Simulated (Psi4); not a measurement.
C₂H₄Si: excited-state calculation

System: C₂H₄Si (Si(CCH)H3), SMILES [H][Si]([H])([H])C#C.
Method: CIS/aug-pcseg-1, RHF (Psi4 1.11).

The geometry comes from this level: GFN2-xTB.

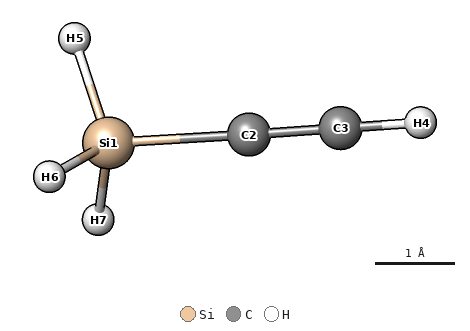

Figure 1. The input geometry (ball-and-stick view, seen at a tilt; atoms are numbered from 1 in the order of the input). Bond lengths as drawn: C–C 1.20 Å, C–H 1.05 Å, C–Si 1.85 Å and H–Si 1.46 Å.

## Input (run.py)
```python
import psi4

psi4.set_memory(1600000000)
psi4.set_num_threads(1)
psi4.set_output_file('psi4.out', False)

mol = psi4.geometry("""
0 1
Si    -0.00247554     0.00582036    -2.06178569
C     -0.01691305     0.00257003     1.43105180
C      0.00000000    -0.00899510     3.70267268
H      0.01181079    -0.01757445     5.69145824
H      2.63395696     0.01436192    -2.90571848
H     -1.32050282     2.27993567    -2.92760151
H     -1.30585744    -2.27613732    -2.93009595
units au
""")

psi4.set_options({
    'basis': 'aug-pcseg-1',
    'scf_type': 'disk_df',
    'save_jk': True,
})

from psi4.driver.procrouting.response.scf_response import tdscf_excitations
e_tot, wfn = psi4.energy('hf', molecule=mol, return_wfn=True)
states = tdscf_excitations(wfn, states=4, tda=True)
for k, s in enumerate(states, 1):
    print(f"root {k}: {s['EXCITATION ENERGY'] * 27.211386:.4f} eV  f = {s['OSCILLATOR STRENGTH (LEN)']:.4f}  {s['SYMMETRY']}")
print(f'total energy {e_tot:.8f} hartree = {e_tot * 27.211386:.5f} eV')
```

Command:
```bash
python run.py
```

## What the program printed
```
Psi4 1.11 release

   => Loading Basis Set <=

    Name: AUG-PCSEG-1
    Role: ORBITAL
    Keyword: BASIS

         ---------------------------------------------------------
                                   SCF
                              RHF Reference
                        1 Threads,   1525 MiB Core
         ---------------------------------------------------------

  ==> Geometry <==

    Molecular point group: c1
    Full point group: C1

    Geometry (in Bohr), charge = 0, multiplicity = 1:

       Center              X                  Y                   Z               Mass
    ------------   -----------------  -----------------  -----------------  -----------------
         SI           0.002035498137     0.004279062349    -2.076538364060    27.976926534650
         C           -0.012402011863     0.001028732349     1.416299125940    12.000000000000
         C            0.004511038137    -0.010536397651     3.687920005940    12.000000000000
         H            0.016321828137    -0.019115747651     5.676705565940     1.007825032230
         H            2.638467998137     0.012820622349    -2.920471154060     1.007825032230
         H           -1.315991781863     2.278394372349    -2.942354184060     1.007825032230
         H           -1.301346401863    -2.277678617651    -2.944848624060     1.007825032230

  Running in c1 symmetry.

  Rotational constants: A =      2.87609  B =      0.15972  C =      0.15971 [cm^-1]
  Rotational constants: A =  86222.87281  B =   4788.16261  C =   4788.03003 [MHz]
  Nuclear repulsion =   82.929912510301094

  Charge       = 0
  Multiplicity = 1
  Electrons    = 30
  Nalpha       = 15
  Nbeta        = 15

  ==> Algorithm <==

  SCF Algorithm Type is DISK_DF.
  DIIS enabled.
  MOM disabled.
  Fractional occupation disabled.
  Guess Type is SAD.
  Energy threshold   = 1.00e-06
  Density threshold  = 1.00e-06
  Integral threshold = 1.00e-12

  ==> Primary Basis <==

  Basis Set: AUG-PCSEG-1
    Blend: AUG-PCSEG-1
    Number of shells: 49
    Number of basis functions: 109
    Number of Cartesian functions: 115
    Spherical Harmonics?: true
    Max angular momentum: 2

   => Loading Basis Set <=

    Name: (AUG-PCSEG-1 AUX)
    Role: JKFIT
    Keyword: DF_BASIS_SCF

  ==> Integral Setup <==

  ==> DiskDFJK: Density-Fitted J/K Matrices <==

    J tasked:                  Yes
    K tasked:                  Yes
    wK tasked:                  No
    Integrals threads:           1
    Memory [MiB]:             1144
    Algorithm:                Core
    Integral Cache:           NONE
    Schwarz Cutoff:          1E-12
    Fitting Condition:       1E-10

   => Auxiliary Basis Set <=

  Basis Set: (AUG-PCSEG-1 AUX)
    Blend: DEF2-UNIVERSAL-JKFIT
    Number of shells: 112
    Number of basis functions: 350
    Number of Cartesian functions: 413
    Spherical Harmonics?: true
    Max angular momentum: 4

  Minimum eigenvalue in the overlap matrix is 1.6879004193E-05.
  Reciprocal condition number of the overlap matrix is 1.7657054908E-06.
    Using symmetric orthogonalization.

  ==> Pre-Iterations <==

  SCF Guess: Superposition of Atomic Densities via on-the-fly atomic UHF (no occupation information).

   -------------------------
    Irrep   Nso     Nmo
   -------------------------
     A        109     109
   -------------------------
    Total     109     109
   -------------------------

  ==> Iterations <==

                           Total Energy        Delta E     RMS |[F,P]|

   @DF-RHF iter SAD:  -365.84814967090540   -3.65848e+02   0.00000e+00
   @DF-RHF iter   1:  -366.81145685288516   -9.63307e-01   2.96757e-03 DIIS/ADIIS
   @DF-RHF iter   2:  -366.88223818582088   -7.07813e-02   1.21271e-03 DIIS/ADIIS
   @DF-RHF iter   3:  -366.89381804597747   -1.15799e-02   2.98458e-04 DIIS/ADIIS
   @DF-RHF iter   4:  -366.89488295866767   -1.06491e-03   1.46460e-04 DIIS/ADIIS
   @DF-RHF iter   5:  -366.89505447908385   -1.71520e-04   2.50050e-05 DIIS
   @DF-RHF iter   6:  -366.89506146031920   -6.98124e-06   3.80572e-06 DIIS
   @DF-RHF iter   7:  -366.89506171365105   -2.53332e-07   8.18843e-07 DIIS
  Energy and wave function converged.

  ==> Post-Iterations <==

    Orbital Energies [Eh]
    ---------------------

    Doubly Occupied:

       1A    -68.762819     2A    -11.236543     3A    -11.214551
       4A     -6.134037     5A     -4.249790     6A     -4.249013
       7A     -4.249011     8A     -1.030909     9A     -0.782468
      10A     -0.717958    11A     -0.556662    12A     -0.506135
      13A     -0.506099    14A     -0.403860    15A     -0.403813

    Virtual:

      16A      0.029310    17A      0.040250    18A      0.040292
      19A      0.040302    20A      0.050111    21A      0.081678
      22A      0.081810    23A      0.092782    24A      0.092952
      25A      0.098126    26A      0.119657    27A      0.129871
      28A      0.129948    29A      0.142695    30A      0.149657
      31A      0.158167    32A      0.158540    33A      0.159994
      34A      0.160155    35A      0.200351    36A      0.217414
      37A      0.248754    38A      0.248778    39A      0.257563
      40A      0.268283    41A      0.269052    42A      0.275353
      43A      0.275409    44A      0.282693    45A      0.294408
      46A      0.321295    47A      0.322617    48A      0.323076
      49A      0.348837    50A      0.349071    51A      0.372327
      52A      0.386971    53A      0.387100    54A      0.389123
      55A      0.392467    56A      0.392996    57A      0.433408
      58A      0.442117    59A      0.462070    60A      0.462659
      61A      0.522346    62A      0.522835    63A      0.541677
      64A      0.583665    65A      0.583914    66A      0.608216
      67A      0.664899    68A      0.665688    69A      0.750236
      70A      0.834890    71A      0.835067    72A      0.858273
      73A      0.892170    74A      0.892227    75A      0.932474
      76A      1.082390    77A      1.082962    78A      1.144247
      79A      1.269875    80A      1.271855    81A      1.282755
      82A      1.360437    83A      1.366169    84A      1.367879
      85A      1.411136    86A      1.516749    87A      1.833257
      88A      1.833698    89A      1.904077    90A      1.957346
      91A      1.957422    92A      2.129463    93A      2.238429
      94A      2.239449    95A      2.309845    96A      2.310351
      97A      2.341864    98A      2.342150    99A      2.351900
     100A      2.436346   101A      2.436702   102A      2.648940
     103A      2.766841   104A      2.974472   105A      2.974712
     106A      3.183376   107A      3.183426   108A      3.338197
     109A      4.329316

    Final Occupation by Irrep:
              A
    DOCC [    15 ]
    NA   [    15 ]
    NB   [    15 ]

  @DF-RHF Final Energy:  -366.89506171365105

   => Energetics <=

    Nuclear Repulsion Energy =             82.9299125103010937
    One-Electron Energy =                -669.6426693243280397
    Two-Electron Energy =                 219.8176951003759427
    Total Energy =                       -366.8950617136510459

Computation Completed

Properties will be evaluated at   0.000000,   0.000000,   0.000000 [a0]

Properties computed using the SCF density matrix

 Multipole Moments:

 ------------------------------------------------------------------------------------
     Multipole            Electronic (a.u.)      Nuclear  (a.u.)        Total (a.u.)
 ------------------------------------------------------------------------------------

 L = 1.  Multiply by 2.5417464519 to convert [e a0] to [Debye]
 Dipole X            :         -0.0137713            0.0186028            0.0048315
 Dipole Y            :          0.0009631           -0.0027185           -0.0017554
 Dipole Z            :          1.6377961           -1.5771907            0.0606054
 Magnitude           :                                                    0.0608230

 ------------------------------------------------------------------------------------

	total time  =          0 seconds =       0.00 minutes

******************************************************************************************
**********                               WARNING                                **********
**********       The names of excited state variables changed between 1.5       **********
**********     and 1.6. For a quick solution, remove the symmetry specifier     **********
**********   from the variable name. For full details, see 'Notes on Psivars'   **********
**********                        in the documentation.                         **********
******************************************************************************************

         ---------------------------------------------------------
                         TDSCF excitation energies
         ---------------------------------------------------------

  ==> Options <==

     Residual threshold  : 1.0000e-04
     Initial guess       : denominators
     Reference           : RHF
     Solver type         : TDA (Davidson)

  ==> Requested Excitations <==

      4 singlet states with A symmetry

  ==> Seeking the lowest 4 singlet states with A symmetry

                         Generalized Davidson Solver

  ==> Options <==

    Max number of iterations        = 60
    Eigenvector tolerance           = 1.0000e-04
    Max number of expansion vectors = 800

  => Iterations <=
                           Max[D[value]]     Max[|R|]   # vectors
  DavidsonSolver iter   1:   3.39472e-01  6.48643e-02     16
  DavidsonSolver iter   2:   5.69926e-02  1.09400e-01     20
  DavidsonSolver iter   3:   3.59817e-02  9.11572e-02     24
  DavidsonSolver iter   4:   2.39341e-02  2.99719e-02     28
  DavidsonSolver iter   5:   2.52365e-02  1.31104e-01     32
  DavidsonSolver iter   6:   3.37609e-02  3.21687e-02     36
  DavidsonSolver iter   7:   1.11669e-03  5.42286e-03     40
  DavidsonSolver iter   8:   3.91375e-05  1.66935e-03     44
  DavidsonSolver iter   9:   2.93082e-06  4.96385e-04     48
  DavidsonSolver iter  10:   1.76546e-07  1.63712e-04     52
  DavidsonSolver iter  11:   1.55573e-08  3.76087e-05     54      Converged

******************************************************************************************
**********                               WARNING                                **********
**********  Length-gauge rotatory strengths are **NOT** gauge-origin invariant  **********
******************************************************************************************

                                    Excitation Energy         Total Energy        Oscillator Strength             Rotatory Strength
     #   Sym: GS->ES (Trans)        au              eV              au          au (length)    au (velocity)    au (length)    au (velocity)
    ---- -------------------- --------------- --------------- --------------- --------------- --------------- --------------- ---------------
     1        A->A (1 A)       0.22197         6.04013        -366.67309       0.0000          0.0000          0.0000          0.0000
     2        A->A (1 A)       0.23356         6.35540        -366.66151       0.0005          0.0004         -0.0000         -0.0000
     3        A->A (1 A)       0.23357         6.35578        -366.66149       0.0003          0.0003          0.0000          0.0000
     4        A->A (1 A)       0.29368         7.99151        -366.60138       0.0461          0.0279          0.0000          0.0000

Contributing excitations
Only contributions with abs(coeff) > 1.00e-01 will be printed:

Excited State    1 (1 A):   0.22197 au   205.27 nm f = 0.0000
  Sums of squares: Xssq =  1.000000e+00
     14a  ->  21a    -0.151394 ( 2.292%)
     14a  ->  23a     0.323103 (10.440%)
     14a  ->  28a    -0.308409 ( 9.512%)
     14a  ->  32a    -0.181675 ( 3.301%)
     14a  ->  33a     0.397084 (15.768%)
     14a  ->  38a    -0.153469 ( 2.355%)
     14a  ->  47a    -0.124668 ( 1.554%)
     15a  ->  22a     0.143803 ( 2.068%)
     15a  ->  24a    -0.328136 (10.767%)
     15a  ->  27a     0.308663 ( 9.527%)
     15a  ->  31a    -0.145321 ( 2.112%)
     15a  ->  34a    -0.413346 (17.086%)
     15a  ->  37a     0.152157 ( 2.315%)
     15a  ->  48a     0.136363 ( 1.859%)

Excited State    2 (1 A):   0.23356 au   195.08 nm f = 0.0005
  Sums of squares: Xssq =  1.000000e+00
     14a  ->  21a     0.135964 ( 1.849%)
     14a  ->  23a    -0.294022 ( 8.645%)
     14a  ->  24a    -0.164513 ( 2.706%)
     14a  ->  27a     0.122366 ( 1.497%)
     14a  ->  28a     0.287922 ( 8.290%)
     14a  ->  32a     0.157103 ( 2.468%)
     14a  ->  33a    -0.345390 (11.929%)
     14a  ->  34a    -0.202774 ( 4.112%)
     14a  ->  38a     0.120627 ( 1.455%)
     15a  ->  22a     0.128389 ( 1.648%)
     15a  ->  23a     0.162559 ( 2.643%)
     15a  ->  24a    -0.297193 ( 8.832%)
     15a  ->  27a     0.287356 ( 8.257%)
     15a  ->  28a    -0.123234 ( 1.519%)
     15a  ->  31a    -0.125536 ( 1.576%)
     15a  ->  33a     0.194899 ( 3.799%)
     15a  ->  34a    -0.357458 (12.778%)
     15a  ->  37a     0.118876 ( 1.413%)
     15a  ->  47a    -0.107337 ( 1.152%)

Excited State    3 (1 A):   0.23357 au   195.07 nm f = 0.0003
  Sums of squares: Xssq =  1.000000e+00
     14a  ->  22a     0.128455 ( 1.650%)
     14a  ->  23a     0.162614 ( 2.644%)
     14a  ->  24a    -0.297458 ( 8.848%)
     14a  ->  27a     0.287557 ( 8.269%)
     14a  ->  28a    -0.123256 ( 1.519%)
     14a  ->  31a    -0.125514 ( 1.575%)
     14a  ->  33a     0.195082 ( 3.806%)
     14a  ->  34a    -0.357969 (12.814%)
     14a  ->  37a     0.119009 ( 1.416%)
     14a  ->  47a    -0.107475 ( 1.155%)
     15a  ->  21a    -0.135806 ( 1.844%)
     15a  ->  23a     0.293739 ( 8.628%)
     15a  ->  24a     0.164452 ( 2.704%)
     15a  ->  27a    -0.122443 ( 1.499%)
     15a  ->  28a    -0.287915 ( 8.290%)
     15a  ->  32a    -0.156811 ( 2.459%)
     15a  ->  33a     0.345165 (11.914%)
     15a  ->  34a     0.202732 ( 4.110%)
     15a  ->  38a    -0.120434 ( 1.450%)

Excited State    4 (1 A):   0.29368 au   155.14 nm f = 0.0461
  Sums of squares: Xssq =  1.000000e+00
     15a  ->  16a    -0.735693 (54.124%)
     15a  ->  17a     0.227471 ( 5.174%)
     15a  ->  19a     0.123106 ( 1.516%)
     15a  ->  20a    -0.417388 (17.421%)
     15a  ->  25a    -0.252164 ( 6.359%)
     15a  ->  29a    -0.320979 (10.303%)
     15a  ->  35a    -0.143864 ( 2.070%)

******************************************************************************************
**********                               WARNING                                **********
**********       The names of excited state variables changed between 1.5       **********
**********     and 1.6. For a quick solution, remove the symmetry specifier     **********
**********   from the variable name. For full details, see 'Notes on Psivars'   **********
**********                        in the documentation.                         **********
******************************************************************************************
```

## Standard output
```
root 1: 6.0401 eV  f = 0.0000  A
root 2: 6.3554 eV  f = 0.0005  A
root 3: 6.3558 eV  f = 0.0003  A
root 4: 7.9915 eV  f = 0.0461  A
total energy -366.89506171 hartree = -9983.72315 eV
```

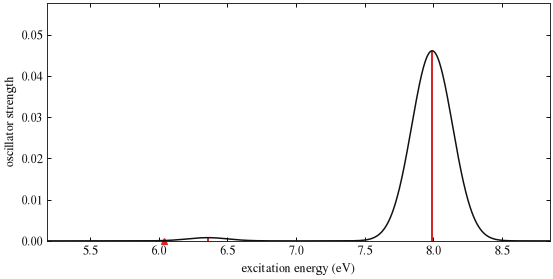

Figure 2. Computed excitations as sticks (degenerate states added up, dark ones marked on the axis), with a Gaussian envelope of 0.35 eV full width at half maximum, scaled to the tallest. Of the 4 states the lowest lies at 6.04 eV (f = 0.000); the strongest line is at 7.99 eV, or 155 nm (f = 0.046).

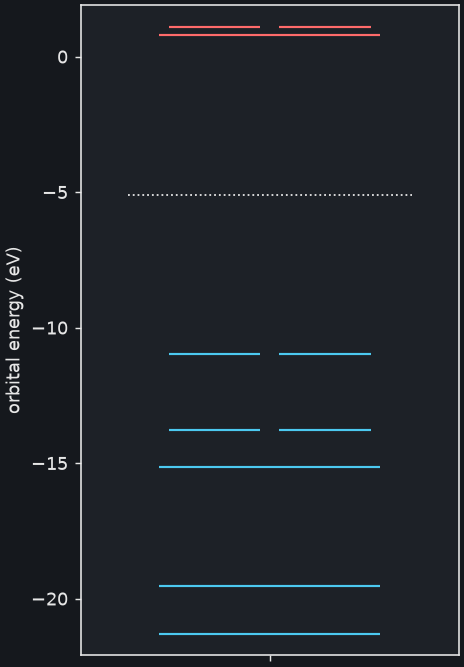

Figure 3. Orbital energies near the frontier (SCF reference); the dotted line parts filled from empty levels, and levels within 0.02 eV of each other stand side by side. Highest filled −10.99 eV, lowest empty 0.80 eV, 11.79 eV apart.

## Results in brief

- outcome: converged
- total energy: −366.895062 hartree
- basis functions: 109
- HOMO of the SCF reference: −10.99 eV
- LUMO of the SCF reference: 0.80 eV
- lowest excitation: 6.04 eV
- hardware: 1 thread of AMD EPYC (Zen 5), 16 GiB of memory available, shared host
- wall time: 1.9 s
- peak memory: 0.23 GiB
